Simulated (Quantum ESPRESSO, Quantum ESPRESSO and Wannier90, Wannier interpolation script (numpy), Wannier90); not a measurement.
**2H YF2 monolayer: anomalous Hall and Nernst conductivities from Wannier functions**

Wanted: a Wannier model of 2H YF2 monolayer with spin–orbit coupling, checked against the run, and its Hall response.

Calculated with Quantum ESPRESSO and Wannier90; PBE, plane waves, spinors with spin–orbit coupling; Wannier interpolation.

**1. Set-up**

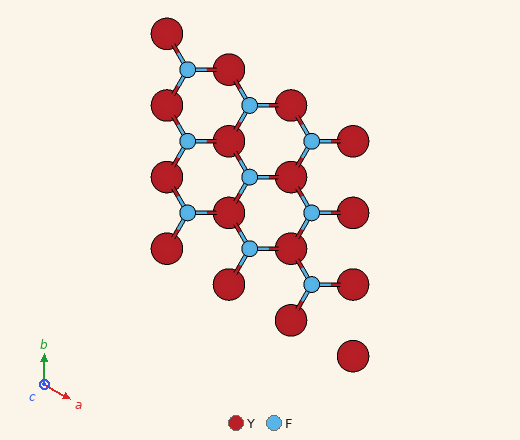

The starting structure, seen from above (yttrium red, fluorine blue). 3×3×1 cells are drawn. Bonds to atoms that aren't drawn are left out. Some periodic images of atoms are drawn too.

The cell holds 3 atoms: 1 Y and 2 F. Its edges and angles: a = 3.147 Å, b = 3.147 Å, c = 16.200 Å, α = 90.0°, β = 90.0°, γ = 120.0°. own sheet built from covalent radii, 13 A of vacuum; start for a relaxation. Vacuum lies along c.

 

**2. Coarse relaxation**

The built sheet is only a guess, so atoms and in-plane cell are relaxed first, cheaply: no spin–orbit coupling and a coarse mesh. The height of the cell is held.

Contents of relax.in:

```
&control
  calculation = 'vc-relax', prefix = 'w', outdir = './tmp', pseudo_dir = './pseudo', forc_conv_thr = 2e-03, etot_conv_thr = 1e-5, nstep = 45
/
&system
  ibrav = 0, nat = 3, ntyp = 2
  ecutwfc = 76
  occupations = 'smearing', smearing = 'fd', degauss = 0.003675
  nspin = 2
  starting_magnetization(1) = 0.136
/
&electrons
  conv_thr = 1e-09, mixing_beta = 0.4, electron_maxstep = 100
/
&ions
/
&cell
  cell_dofree = '2Dxy', press_conv_thr = 2.0
/
CELL_PARAMETERS angstrom
 3.1467800000 0.0000000000 0.0000000000
 -1.5733900000 2.7251910000 0.0000000000
 0.0000000000 0.0000000000 16.2000000000
ATOMIC_SPECIES
 Y 1.0 Y.upf
 F 1.0 F.upf
ATOMIC_POSITIONS crystal
 Y 0.0000000000 0.0000000000 0.5000000000
 F 0.3333333300 0.6666666700 0.5987377100
 F 0.3333333300 0.6666666700 0.4012622900
K_POINTS automatic
 6 6 1 0 0 0
```

The run is started by

```sh
> OMP_NUM_THREADS=1 mpirun -n 4 pw.x -nk 4 -in relax.in > relax.out
```

Output:

```text
[excerpt: banner, timings and solver notes left out]
Program PWSCF v.7.5 starts
     bravais-lattice index     =            0
     lattice parameter (alat)  =       5.9466  a.u.
     unit-cell volume          =     937.5079 (a.u.)^3
     number of atoms/cell      =            3
     number of atomic types    =            2
     number of electrons       =        25.00
     number of Kohn-Sham states=           17
[...]
Called by *egterg:
     Called by h_psi:
                                        0.00s GPU  (    1640 calls)
     General routines
     Parallel routines
=------------------------------------------------------------------------------=
   JOB DONE.
=------------------------------------------------------------------------------=
=------------------------------------------------------------------------------=
   JOB DONE.
=------------------------------------------------------------------------------=
[key lines of the parts left out:]
!    total energy              =    -180.59692796 Ry
total magnetization       =     1.00 Bohr mag/cell
the Fermi energy is     0.4844 ev
convergence has been achieved in  13 iterations
```

It took 2.6 min on 4 MPI ranks of Arm Neoverse V1, shared host; 10 min of CPU time.

Over 10 geometries the lattice constant goes from 3.147 to 3.365 Å and the thickness between the outer atoms from 3.20 to 2.62 Å; the total force ends at 0.0031 eV/Å.

**3. Relaxation**

A finer mesh and a tighter force limit carry the relaxation on; a new start also renews the basis for the changed cell.

Contents of relax.in:

```
&control
  calculation = 'vc-relax', prefix = 'w', outdir = './tmp', pseudo_dir = './pseudo', forc_conv_thr = 4e-04, etot_conv_thr = 1e-5, nstep = 45
/
&system
  ibrav = 0, nat = 3, ntyp = 2
  ecutwfc = 76
  occupations = 'smearing', smearing = 'fd', degauss = 0.003675
  nspin = 2
  starting_magnetization(1) = 0.136
/
&electrons
  conv_thr = 1e-09, mixing_beta = 0.4, electron_maxstep = 100
/
&ions
/
&cell
  cell_dofree = '2Dxy', press_conv_thr = 0.5
/
CELL_PARAMETERS angstrom
 3.3647016772 0.0000000000 0.0000000000
 -1.6823508386 2.9139171286 0.0000000000
 0.0000000000 0.0000000000 16.2000000000
ATOMIC_SPECIES
 Y 1.0 Y.upf
 F 1.0 F.upf
ATOMIC_POSITIONS crystal
 Y -0.0000000000 -0.0000000000 0.5000000000
 F 0.3333333333 0.6666666667 0.5809452912
 F 0.3333333333 0.6666666667 0.4190547088
K_POINTS automatic
 8 8 1 0 0 0
```

Output:

```text
[excerpt: banner, timings and solver notes left out]
[banner, memory and clock lines left out]
     bravais-lattice index     =            0
     lattice parameter (alat)  =       6.3584  a.u.
     unit-cell volume          =    1071.8534 (a.u.)^3
     number of atoms/cell      =            3
     number of atomic types    =            2
     number of electrons       =        25.00
[...]
0.00000272   0.00000000  -0.00000000            0.40        0.00       -0.00
   0.00000000   0.00000272  -0.00000000            0.00        0.40       -0.00
   0.00000000   0.00000000  -0.00000767            0.00        0.00       -1.13
     XML data file, charge density, pseudopotentials, collected wavefunctions
                                        0.00s GPU  (    1584 calls)
                                        0.00s GPU  (    1584 calls)
[key lines of the parts left out:]
!    total energy              =    -180.59764042 Ry
total magnetization       =     1.00 Bohr mag/cell
the Fermi energy is     0.4400 ev
convergence has been achieved in  13 iterations
```

The job ended after 2.7 min (4 MPI ranks; 11 min of CPU time).

Over 9 geometries the lattice constant goes from 3.365 to 3.400 Å and the thickness between the outer atoms from 2.62 to 2.60 Å; the total force ends at 0.0032 eV/Å.

**4. The state with spin–orbit coupling**

Without spin–orbit coupling the anomalous Hall conductivity of a collinear magnet vanishes, so the run uses two-component states. It also sets the energy scale for the windows of the Wannier step. With the coupling on, the direction of the moments lowers the symmetry and decides which components may be finite.

Starting order: parallel moments, majority spin along (0.00, 0.00, 1.00).

Contents of scf.in:

```
&control
  calculation = 'scf', prefix = 'w', outdir = './tmp', pseudo_dir = './pseudo'
/
&system
  ibrav = 0, nat = 3, ntyp = 2
  ecutwfc = 71
  occupations = 'smearing', smearing = 'fd', degauss = 0.003675
  nbnd = 39
  noncolin = .true., lspinorb = .true.
  starting_magnetization(1) = 0.136, angle1(1) = 0.0000, angle2(1) = 0.0000
/
&electrons
  conv_thr = 1e-09, mixing_beta = 0.4, mixing_mode = 'plain', electron_maxstep = 100
/
CELL_PARAMETERS angstrom
 3.39976390 0.00000000 0.00000000
 -1.69988195 2.94428191 0.00000000
 0.00000000 0.00000000 16.20000000
ATOMIC_SPECIES
 Y 1.0 Y.upf
 F 1.0 F.upf
ATOMIC_POSITIONS crystal
 Y 0.00000000 0.00000000 0.50000000
 F 0.33333333 0.66666667 0.58032909
 F 0.33333333 0.66666667 0.41967091
K_POINTS automatic
 7 7 1 0 0 0
```

The run is started by

```sh
> OMP_NUM_THREADS=1 mpirun -n 4 pw.x -nk 4 -in scf.in > scf.out
```

Output:

```text
[excerpt: banner, timings and solver notes left out]
[banner, memory and clock lines left out]
     bravais-lattice index     =            0
     lattice parameter (alat)  =       6.4246  a.u.
     unit-cell volume          =    1094.3085 (a.u.)^3
     number of atoms/cell      =            3
     number of atomic types    =            2
     number of electrons       =        25.00
     number of Kohn-Sham states=           39
     kinetic-energy cutoff     =      71.0000  Ry
     charge density cutoff     =     284.0000  Ry
     scf convergence threshold =      1.0E-09
     mixing beta               =       0.4000
     number of iterations used =            8  plain     mixing
     Exchange-correlation= PBE
                           (   1   4   3   4   0   0   0)
     Noncollinear calculation with spin-orbit
     celldm(1)=   6.424623  celldm(2)=   0.000000  celldm(3)=   0.000000
     celldm(4)=   0.000000  celldm(5)=   0.000000  celldm(6)=   0.000000
     crystal axes: (cart. coord. in units of alat)
               a(1) = (   1.000000   0.000000   0.000000 )
               a(2) = (  -0.500000   0.866025   0.000000 )
               a(3) = (   0.000000   0.000000   4.765037 )
     reciprocal axes: (cart. coord. in units 2 pi/alat)
               b(1) = (  1.000000  0.577350 -0.000000 )
               b(2) = (  0.000000  1.154701  0.000000 )
               b(3) = (  0.000000 -0.000000  0.209862 )
     PseudoPot. # 1 for Y  read from file:
     ./pseudo/Y.upf
     Pseudo is Norm-conserving + core correction, Zval = 11.0
     Generated using ONCVPSP code by D. R. Hamann
     PseudoPot. # 2 for F  read from file:
     ./pseudo/F.upf
     Pseudo is Norm-conserving + core correction, Zval =  7.0
     Generated using ONCVPSP code by D. R. Hamann
     atomic species   valence    mass     pseudopotential
     Y                11.00     1.00000     Y ( 1.00)
     F                 7.00     1.00000     F ( 1.00)
     12 Sym. Ops. (no inversion) found
   Cartesian axes
     site n.     atom                  positions (alat units)
         1        Y      tau(   1) = (   0.0000000   0.0000000   2.3825184  )
         2        F      tau(   2) = (  -0.0000000   0.5773503   2.7652895  )
         3        F      tau(   3) = (  -0.0000000   0.5773503   1.9997473  )
     number of k points=    12  Fermi-Dirac smearing, width (Ry)=  0.0037
                       cart. coord. in units 2pi/alat
        k(    1) = (   0.0000000   0.0000000   0.0000000), wk =   0.0204082
[... cut ...]
    -0.2906   1.2488   2.8850   2.9701   3.2505   3.4219   4.5388   4.6034
     4.7876   5.2584   7.0912   7.1433   7.2344   7.4384   7.6635
          k = 0.2857 0.4949 0.0000 ( 11031 PWs)   bands (ev):
   -43.5065 -43.2268 -26.1711 -26.0987 -25.1482 -25.1016 -24.5928 -23.8687
   -23.0260 -22.9128 -22.4728 -22.3525  -7.5455  -7.4777  -7.2821  -7.1750
    -7.1560  -7.1260  -6.7789  -6.6645  -6.5830  -6.4826  -6.0434  -5.9880
    -0.1957   1.4501   2.7322   3.1679   3.3166   3.6278   4.1212   4.3654
     4.4275   4.9908   7.1525   7.2084   7.2882   7.4348   8.2078
          k =-0.1429 0.2474 0.0000 ( 11077 PWs)   bands (ev):
   -43.5689 -43.2853 -25.8918 -25.7288 -25.5899 -25.5323 -23.8714 -23.8345
   -22.9314 -22.6181 -22.5045 -22.3005  -7.5047  -7.3805  -7.3031  -7.1383
    -6.9983  -6.8925  -6.7506  -6.7488  -6.7227  -6.6729  -5.9600  -5.9074
    -0.2694   1.3247   2.4356   2.5969   2.6954   2.9030   2.9340   3.5553
     3.6780   4.3489   4.4398   4.5356   4.5956   4.6919   4.7365
          k =-0.1429 0.4124 0.0000 ( 11037 PWs)   bands (ev):
   -43.5288 -43.2478 -26.1872 -25.8972 -25.3735 -25.2799 -24.0936 -23.8208
   -23.0948 -22.8543 -22.6339 -22.1756  -7.5162  -7.3766  -7.2825  -7.1978
    -7.1648  -7.0943  -6.7252  -6.6948  -6.6514  -6.5927  -5.9911  -5.9385
    -0.2938   1.2514   2.7295   2.8428   3.0995   3.2592   3.9553   4.4354
     4.5068   4.7278   5.4043   5.7444   5.8204   5.8285   6.1946
          k =-0.1429 0.5774 0.0000 ( 11034 PWs)   bands (ev):
   -43.5109 -43.2309 -26.3098 -25.9953 -25.2033 -25.1292 -24.2299 -23.8751
   -23.1745 -22.9659 -22.6704 -22.1259  -7.5521  -7.4327  -7.4003  -7.2892
    -7.0887  -7.0011  -6.7007  -6.6678  -6.6365  -6.5795  -6.0243  -5.9716
    -0.2781   1.2489   2.8762   2.9697   3.2618   3.4242   4.5293   4.6876
     4.7897   5.1841   7.0948   7.1353   7.2005   7.4591   7.6678
          k =-0.2857 0.4949 0.0000 ( 11031 PWs)   bands (ev):
   -43.5065 -43.2268 -26.3388 -25.9586 -25.1577 -25.0879 -24.3707 -23.7993
   -23.3455 -23.0422 -22.6286 -22.0205  -7.5758  -7.4464  -7.2513  -7.2090
    -7.1871  -7.0912  -6.7507  -6.6909  -6.5404  -6.5227  -6.0430  -5.9885
    -0.1772   1.4531   2.7354   3.1653   3.3032   3.6484   4.1086   4.4118
     4.4708   4.9051   7.1552   7.2042   7.2813   7.4380   8.1956
     the Fermi energy is     0.4372 ev
!    total energy              =    -180.59032294 Ry
     estimated scf accuracy    <          6.1E-11 Ry
     smearing contrib. (-TS)   =      -0.00000008 Ry
     internal energy E=F+TS    =    -180.59032286 Ry
     The total energy is F=E-TS. E is the sum of the following terms:
     one-electron contribution =    -725.20632141 Ry
     hartree contribution      =     367.05616958 Ry
     xc contribution           =     -38.22990981 Ry
     ewald contribution        =     215.78973878 Ry
     total magnetization       =    -0.00    -0.00     1.00 Bohr mag/cell
     absolute magnetization    =     1.00 Bohr mag/cell
     convergence has been achieved in  11 iterations
     XML data file, charge density, pseudopotentials, collected wavefunctions
                                        0.00s GPU  (     158 calls)
                                        0.00s GPU  (     158 calls)
```

Run time: 60 s. Hardware: 4 MPI ranks; 4 min of CPU time.

Numbers from this step:

- Fermi energy: 0.4372 eV
- magnetization: 0, 0, 1 μB
- absolute magnetization: 1 μB

Spin moment in the sphere by atom:

```csv
atom,x (μB),y (μB),z (μB),size
Y1,0.000,0.000,0.262,0.262
F2,0.000,0.000,0.037,0.037
F3,0.000,0.000,0.037,0.037
```

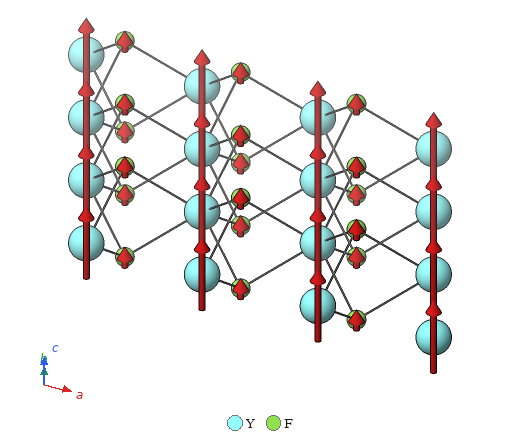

Spin moment in the sphere as arrows, the longest 0.262 μB. Each arrow also spans its atom, so small moments look longer than they are. Bonds to atoms that aren't drawn are left out. 3×3×1 cells are drawn. Some periodic images of atoms are drawn too.

The run ends ferromagnetic, in the typed pattern.

**5. Reference path**

A path that lies mostly off the mesh serves as the test of the interpolation.

Contents of bands.in:

```
&control
  calculation = 'bands', prefix = 'w', outdir = './tmp', pseudo_dir = './pseudo', verbosity = 'low'
/
&system
  ibrav = 0, nat = 3, ntyp = 2
  ecutwfc = 71
  occupations = 'smearing', smearing = 'fd', degauss = 0.003675
  nbnd = 39
  noncolin = .true., lspinorb = .true.
  starting_magnetization(1) = 0.136, angle1(1) = 0.0000, angle2(1) = 0.0000
/
&electrons
  conv_thr = 1e-09, mixing_beta = 0.4, mixing_mode = 'plain', electron_maxstep = 100, diago_full_acc = .true.
/
CELL_PARAMETERS angstrom
 3.39976390 0.00000000 0.00000000
 -1.69988195 2.94428191 0.00000000
 0.00000000 0.00000000 16.20000000
ATOMIC_SPECIES
 Y 1.0 Y.upf
 F 1.0 F.upf
ATOMIC_POSITIONS crystal
 Y 0.00000000 0.00000000 0.50000000
 F 0.33333333 0.66666667 0.58032909
 F 0.33333333 0.66666667 0.41967091
K_POINTS crystal_b
4
 0.00000000 0.00000000 0.00000000 10
 0.50000000 -0.00000000 0.00000000 10
 0.33333333 0.33333333 0.00000000 10
 0.00000000 0.00000000 0.00000000 10
```

The run is started by

```sh
> OMP_NUM_THREADS=1 mpirun -n 4 pw.x -nk 4 -in bands.in > bands.out
```

Output:

```text
[excerpt: banner, timings and solver notes left out]
[banner, memory and clock lines left out]
     bravais-lattice index     =            0
     lattice parameter (alat)  =       6.4246  a.u.
     unit-cell volume          =    1094.3085 (a.u.)^3
     number of atoms/cell      =            3
     number of atomic types    =            2
     number of electrons       =        25.00
     number of Kohn-Sham states=           39
     kinetic-energy cutoff     =      71.0000  Ry
     charge density cutoff     =     284.0000  Ry
     Exchange-correlation= PBE
[...]
3.2366   3.3086   3.6525   3.7316   4.0187   4.1160   4.2253
          k = 0.0000 0.0000 0.0000 ( 11069 PWs)   bands (ev):
   -43.6201 -43.3335 -25.9609 -25.8666 -25.3235 -25.2624 -23.9976 -23.7309
   -22.8136 -22.4275 -22.3506 -22.2726  -7.8236  -7.6390  -6.9776  -6.9343
    -6.8598  -6.8141  -6.6962  -6.6570  -6.6357  -6.5964  -6.0130  -5.9619
    -0.5713   0.9590   1.7143   2.0246   2.3940   2.4651   2.9260   3.0255
     3.1921   3.2717   3.5921   3.6679   4.0555   4.1124   4.2682
     XML data file, pseudopotentials, collected wavefunctions
                                        0.00s GPU  (     291 calls)
                                        0.00s GPU  (     291 calls)
```

Elapsed: 1.9 min, on 4 MPI ranks.

**6. Non-self-consistent run**

This interface needs every point of a uniform mesh, without symmetry, and many empty states for the outer window.

Contents of nscf.in:

```
&control
  calculation = 'nscf', prefix = 'w', outdir = './tmp', pseudo_dir = './pseudo', verbosity = 'low'
/
&system
  ibrav = 0, nat = 3, ntyp = 2
  ecutwfc = 71
  occupations = 'smearing', smearing = 'fd', degauss = 0.003675
  nbnd = 102
  noncolin = .true., lspinorb = .true.
  starting_magnetization(1) = 0.136, angle1(1) = 0.0000, angle2(1) = 0.0000
  nosym = .true., noinv = .true.
/
&electrons
  conv_thr = 1e-09, mixing_beta = 0.4, mixing_mode = 'plain', electron_maxstep = 100, diago_full_acc = .true.
/
CELL_PARAMETERS angstrom
 3.39976390 0.00000000 0.00000000
 -1.69988195 2.94428191 0.00000000
 0.00000000 0.00000000 16.20000000
ATOMIC_SPECIES
 Y 1.0 Y.upf
 F 1.0 F.upf
ATOMIC_POSITIONS crystal
 Y 0.00000000 0.00000000 0.50000000
 F 0.33333333 0.66666667 0.58032909
 F 0.33333333 0.66666667 0.41967091
K_POINTS crystal
25
 0.0000000000 0.0000000000 0.0000000000 0.04000000
 0.0000000000 0.2000000000 0.0000000000 0.04000000
 0.0000000000 0.4000000000 0.0000000000 0.04000000
 ... (the rest of the uniform mesh)
```

The run is started by

```sh
> OMP_NUM_THREADS=1 mpirun -n 4 pw.x -nk 4 -in nscf.in > nscf.out
```

Output:

```text
[excerpt: banner, timings and solver notes left out]
[banner, memory and clock lines left out]
     bravais-lattice index     =            0
     lattice parameter (alat)  =       6.4246  a.u.
     unit-cell volume          =    1094.3085 (a.u.)^3
     number of atoms/cell      =            3
     number of atomic types    =            2
     number of electrons       =        25.00
     number of Kohn-Sham states=          102
     kinetic-energy cutoff     =      71.0000  Ry
     charge density cutoff     =     284.0000  Ry
[...]
13.7164  13.7705  14.1224  14.2880  14.6561  14.7432  14.8121  15.1764
    15.6942  15.8595  15.8925  16.0766  16.6189  16.9643  17.2290  17.3451
    17.9294  18.1575  18.3083  18.3833  18.9188  19.2596  19.5660  19.6926
    19.7332  19.9637  20.1104  20.2667  20.3901  21.1619  21.5348  21.6818
    21.6929  21.8027  22.0037  22.1469  22.4345  22.5525
     the Fermi energy is     0.4196 ev
     (compare with:     0.4372 eV, computed in scf)
     XML data file, pseudopotentials, collected wavefunctions
                                        0.00s GPU  (     412 calls)
                                        0.00s GPU  (     412 calls)
```

Run time: 6.5 min. Hardware: 4 MPI ranks.

**7. The interface to Wannier90**

Overlaps between neighbouring points give spreads and the position operator; the spin matrices serve the spin current.

Contents of pw2wan.in:

```
&inputpp
  outdir = './tmp', prefix = 'w', seedname = 'w'
  write_mmn = .true., write_amn = .true., write_spn = .true., spn_formatted = .true.
/
```

The run is started by

```sh
> OMP_NUM_THREADS=1 mpirun -n 4 pw2wannier90.x -in pw2wan.in > pw2wannier90.out
```

Output:

```text
[excerpt: banner, timings and solver notes left out]
[banner, memory and clock lines left out]
     Reading nscf_save data
     ./tmp/w.save/
     IMPORTANT: XC functional enforced from input :
     Exchange-correlation= PBE
                           (   1   4   3   4   0   0   0)
     Any further DFT definition will be discarded
     Please, verify this is what you really want
     Reading collected, re-writing distributed wavefunctions
      Spin CASE ( non-collinear )
  Wannier mode is: standalone
  -----------------
  *** Reading nnkp
  -----------------
[...]
0.000000    0.000000    2.382518  2  1  1    1.000000
[... cut ...]
  *** Compute  A projections
  Number of local k points =       25
  AMN calculated
  ---------------
  *** Compute  M
  ---------------
  Number of local k points =       25
  MMN calculated
  ------------------
  *** Compute  Spin
  ------------------
  Number of local k points =       25
  SPIN calculated
  *** Orbital terms are not computed
  *** SHC terms are not computed
  ----------------
  *** Write bands
  ----------------
  *** Plot info is not printed
  *** Parity info is not printed
  ------------
  *** Stop pp
  ------------
     Internal routines:
     Internal routines:
```

The job ended after 51 s (4 MPI ranks).

[end of part 1 of 3]

[Logs and program files are shortened in this print: banners, set-up blocks, solver, clock and traceback lines can be left out without a mark of their own.]

[Logs are printed without paths, hosts, clocks, repeated set-up lines and the standing remarks that a program may print on its own settings, such as how far it seeks lower states.]

[Hosts, paths, dates, database ids (printed as entryN), source tags and the programs' standing remarks are cut or masked in the printed files.]

[Where a cell is said to come from a database of computed structures, the database is the Materials Project.]

[Lattice constants of own cells that a recipe calls measured were typed without a cited source.]
